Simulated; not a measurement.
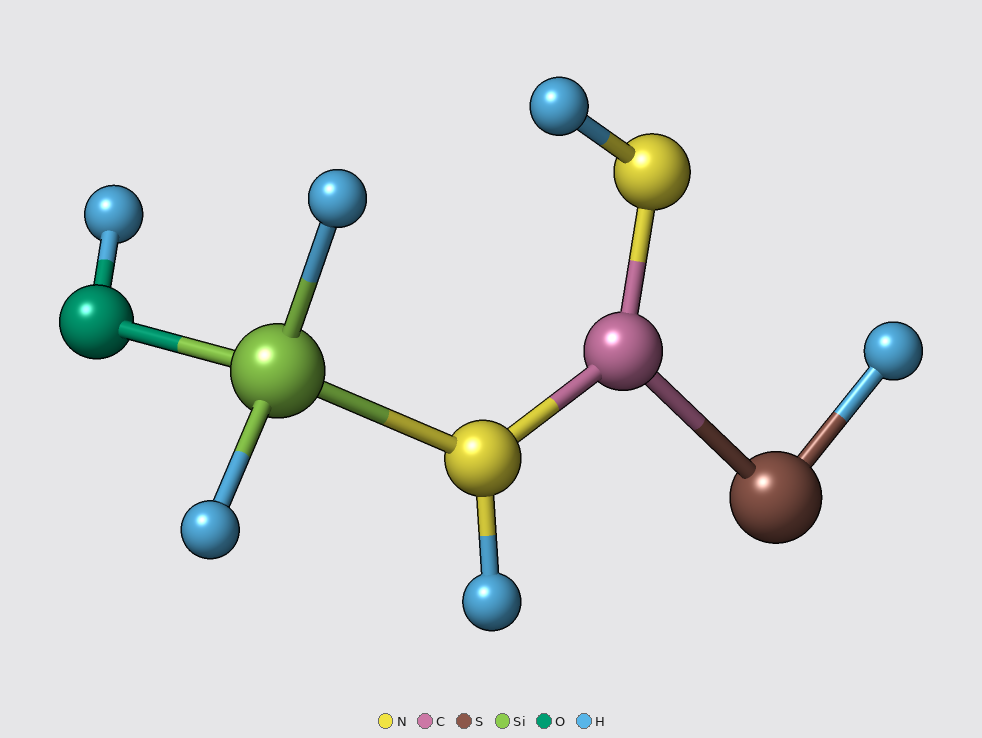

Figure made from data computed with an electronic-structure code.

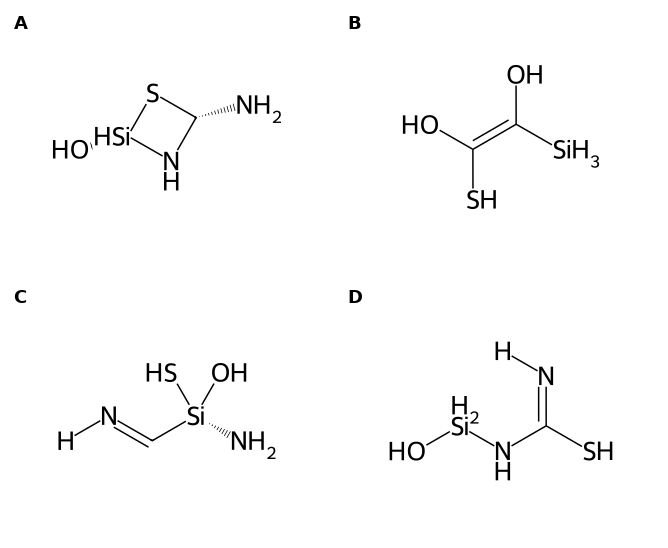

The first picture shows one of the molecules drawn in the second. Which?

Answer. D, `[H]/N=C(/S)N[SiH2]O`.

Cost: 4 timed runs behind this took 23 to 79 s of wall time each, on 2 threads of AMD EPYC 7R13, plus one NVIDIA H100 GPU for 2 of the runs. Shared hosts and GPUs; development build.
